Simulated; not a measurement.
# C$_{6}$H$_{16}$Sn$_{2}$: what the fields show

Input file:

```
crystal:
  periodic: [false, false, false]
  atoms:
    - {symbol: Sn, position_ang: [1.267490, 0.361651, -0.860871]}
    - {symbol: C, position_ang: [1.736931, 2.369930, -1.564651]}
    - {symbol: C, position_ang: [2.771837, -1.079673, -1.500032]}
    - {symbol: C, position_ang: [0.803367, 0.266101, 1.293754]}
    - {symbol: Sn, position_ang: [-1.266584, -0.362508, 0.861467]}
    - {symbol: C, position_ang: [-2.771979, 1.080612, 1.493947]}
    - {symbol: C, position_ang: [-1.737809, -2.368615, 1.570283]}
    - {symbol: C, position_ang: [-0.801830, -0.268827, -1.292984]}
    - {symbol: H, position_ang: [2.711540, 2.700339, -1.154507]}
    - {symbol: H, position_ang: [0.950556, 3.075315, -1.231926]}
    - {symbol: H, position_ang: [1.788141, 2.386101, -2.671120]}
    - {symbol: H, position_ang: [2.787312, -1.150369, -2.605463]}
    - {symbol: H, position_ang: [2.535238, -2.077022, -1.080554]}
    - {symbol: H, position_ang: [3.774552, -0.770221, -1.145217]}
    - {symbol: H, position_ang: [1.396886, -0.486208, 1.851579]}
    - {symbol: H, position_ang: [0.880521, 1.240902, 1.816445]}
    - {symbol: H, position_ang: [-2.495493, 2.090736, 1.133559]}
    - {symbol: H, position_ang: [-3.761004, 0.809059, 1.075240]}
    - {symbol: H, position_ang: [-2.842597, 1.101237, 2.599267]}
    - {symbol: H, position_ang: [-1.758717, -2.387586, 2.677721]}
    - {symbol: H, position_ang: [-2.726592, -2.687956, 1.186237]}
    - {symbol: H, position_ang: [-0.967982, -3.080818, 1.214205]}
    - {symbol: H, position_ang: [-0.877699, -1.244326, -1.814565]}
    - {symbol: H, position_ang: [-1.396075, 0.482146, -1.851826]}
basis:
  gaussian: {orbitals: def2-TZVP, initial_orbitals: start.molden}
hamiltonian: {xc: pbe0, dispersion: d4}
scf: {omitted_lower_state_checks: [starts]}
output: {orbitals: {seedname: orbitals}}
```

Run with:

```sh
dft run in.yaml --threads 2 --pin off --events-out ev --progress --plain --max-ram 32768MiB --backend cuda --devices 0, --max-vram 18GiB
```

Geometry: PBE-D4/def2-SVP; core potentials replace the inner electrons of Sn.

Level of theory: RKS PBE0-D4/def2-TZVP.

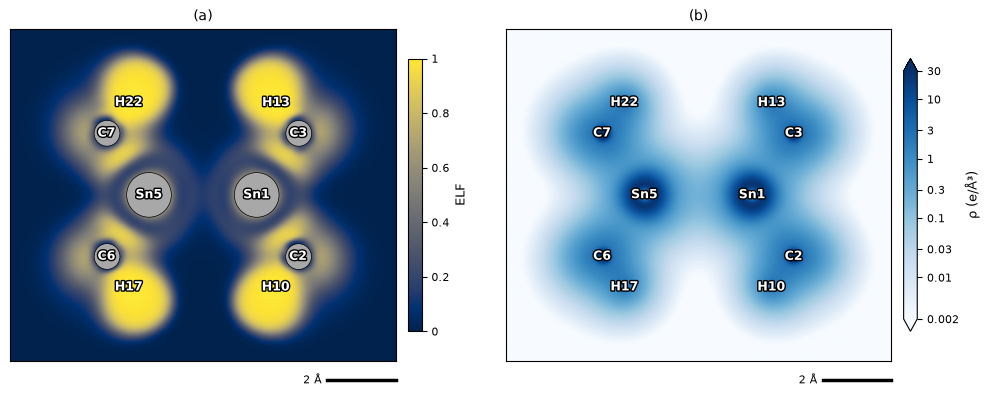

Figure 1. (a) ELF; (b) electron density on the plane of atoms Sn5, C7 and H22. Grey discs cover the atomic cores in the ELF map.

**Read the bonding off the picture.**

- The section cuts through Sn, C and H sites.
- C–Sn (2.18 Å): ρ at the midpoint is about 0.67 e/Å³; the ELF peaks at about 0.90 in the valence shell of C, 0.7 Å from its nucleus, and drops to about 0.20 between the two atoms.
- C–H (1.11 Å): the density is about 1.9 e/Å³ at the midpoint; the ELF climbs to about 1 towards the hydrogen, as it does in any bond to H; an ordinary covalent bond to hydrogen.

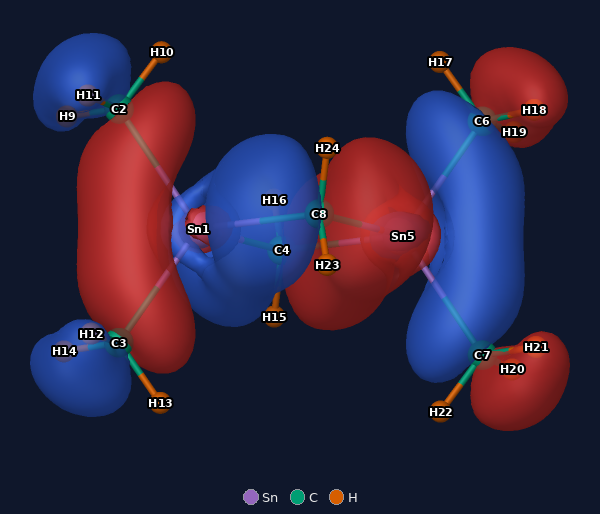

Figure 2. The HOMO at ±0.06 Å⁻³ᐟ² (red and blue are the two phases), seen at a tilt.

**Where does this orbital lie, and at what energy?**

Its weight (Hirshfeld) is mainly on C4 (about 15 %), C8 (about 15 %), Sn1 (about 15 %), Sn5 (about 15 %), C2 (about 5 %), C3 (about 5 %), C6 (about 5 %) and C7 (about 5 %). Its energy is −6.52 eV.

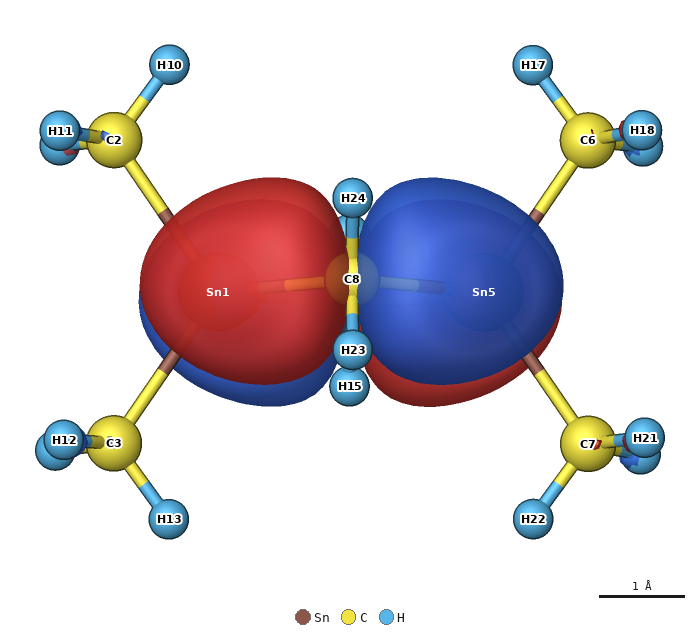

Figure 3. The HOMO−1 at ±0.08 Å⁻³ᐟ² (blue and red are the two phases), seen across its widest extent.

**What is the character of this orbital?**

It lies mainly on C4 (about 25 %), C8 (about 25 %), Sn1 (about 20 %) and Sn5 (about 20 %). Its energy is −6.95 eV.

Run time: the PBE0-D4/def2-TZVP single point behind this (24 atoms in its input) took 12 s of wall time on one NVIDIA H100 GPU, with 2 threads of AMD EPYC 7R13. The host and GPU were shared, so the time is rough. The program was a development build.
